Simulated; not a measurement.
# CaC: one candidate structure

Where does CaC go from the start given, FeB type (Pnma, No. 62)?

Program: an electronic-structure code. Level of theory: DFT PBE, scalar-relativistic, plane waves, PAW. These are calculated values, not measurements.

2 further runs of the same task are left out: 2 set aside as unsound or not needed.

**1. Starting point**

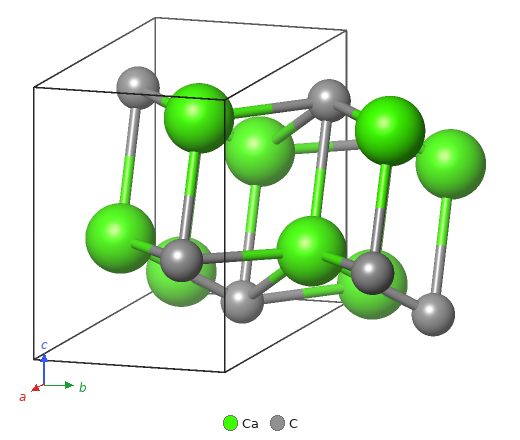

The starting structure, seen slightly off an axis (calcium green, carbon grey). 1×2×1 cells are drawn.

As a file:

```cif
data_structure
_symmetry_space_group_name_H-M 'P 1'
_symmetry_Int_Tables_number 1
_cell_length_a 7.2361
_cell_length_b 3.8794
_cell_length_c 5.3372
_cell_angle_alpha 90.000
_cell_angle_beta 90.000
_cell_angle_gamma 90.000
_cell_volume 149.82
loop_
_atom_site_label
_atom_site_type_symbol
_atom_site_fract_x
_atom_site_fract_y
_atom_site_fract_z
_atom_site_occupancy
Ca1 Ca 0.18000 0.25000 0.12500 1
Ca2 Ca 0.82000 0.75000 0.87500 1
Ca3 Ca 0.32000 0.75000 0.62500 1
Ca4 Ca 0.68000 0.25000 0.37500 1
C1 C 0.03600 0.25000 0.61000 1
C2 C 0.96400 0.75000 0.39000 1
C3 C 0.46400 0.75000 0.11000 1
C4 C 0.53600 0.25000 0.89000 1
```

This is candidate A: FeB type (Pnma, No. 62).

**2. A first look at the start (candidate A)**

Contents of input.yaml:

```yaml
crystal:
  lattice:
    - [7.2360766585, 0.0, 0.0]
    - [0.0, 3.8794325452, 0.0]
    - [0.0, 0.0, 5.3371826564]
  atoms:
    - { symbol: Ca, position: [0.18, 0.25, 0.125] }
    - { symbol: Ca, position: [0.82, 0.75, 0.875] }
    - { symbol: Ca, position: [0.32, 0.75, 0.625] }
    - { symbol: Ca, position: [0.68, 0.25, 0.375] }
    - { symbol: C, position: [0.036, 0.25, 0.61] }
    - { symbol: C, position: [0.964, 0.75, 0.39] }
    - { symbol: C, position: [0.464, 0.75, 0.11] }
    - { symbol: C, position: [0.536, 0.25, 0.89] }
basis:
  ecutwfc: 420
kpoints:
  mp_grid: { grid: [4, 6, 4] }
hamiltonian:
  xc: pbe
scf:
  occupations: { method: gaussian, width: 0.1 }
  lower_state_search: "off"
output:
  forces: true
  stress: true
  eigenvalues: true
```

Run with:

```console
$ dft run input.yaml --threads 1 --pin off --max-ram 2560MiB --backend cpu --events-out ev --progress --plain --runs-dir out
```

The log of the run (excerpt; [...] marks lines left out):

```text
Warning: RAYON_NUM_THREADS=1 ignored (pool sized by the plan → 1); use --threads N
[...]
Pseudopotentials: kind: paw
Pseudopotential: Ca, paw, valence charge 10, recommended cutoff 420 eV (normal), Ca.paw
Pseudopotential: C, paw, valence charge 4, recommended cutoff 420 eV (normal), C.paw
Functional definition: PBE
[...]
Crystal: 8 atoms, lattice volume = 149.825 Å³
Basis set: ecut = 420 eV, 2917 PW (Γ), exchange–correlation on 100×54×72 points (8 copies of the dense FFT grid, shifted against one another)
Bands: 36, of which v1, the nominal top of the filled ones, is band 28 counted from 1 (27 counted from 0)
Symmetry: 8 space group operations
Space group: Pnma (ITA 62), of the structure as read, at distance tolerance 5.3e-5 Å
[...]
Entropy (-TS):   -0.010336 eV (-1.292 meV/atom)
Fermi energy:    7.275003 eV
[...]
--- Forces (eV/Å), atoms counted from 1 ---
  atom   1  Ca     0.40352481     0.00000000     0.34118650
  atom   2  Ca    -0.40352481     0.00000000    -0.34118650
  atom   3  Ca    -0.40352481     0.00000000     0.34118650
  atom   4  Ca     0.40352481     0.00000000    -0.34118650
  atom   5  C     -0.08088091     0.00000000    -0.72590149
  atom   6  C      0.08088091     0.00000000     0.72590149
  atom   7  C      0.08088091     0.00000000    -0.72590149
  atom   8  C     -0.08088091     0.00000000     0.72590149
[...]
--- Stress (GPa, compression-positive) ---
       -8.135821       0.000000       0.000000
        0.000000     -17.573900       0.000000
        0.000000       0.000000     -12.722831
  P = ⅓ Tr σ = -12.8109 GPa (-128.109 kbar)
--- Band table (eV; the first three rows and the last of 36) ---
[...]
```

It took 7.9 s on 1 thread of Intel Xeon Platinum 8488C (Sapphire Rapids), shared host; peak memory 0.47 GiB.

The probe gives pressure -12.8 GPa, largest force 0.73 eV/Å, gap on this mesh none (metal). With stress or forces this large, a rough relaxation on a coarse mesh goes ahead of the careful one.

[end of part 1 of 4]
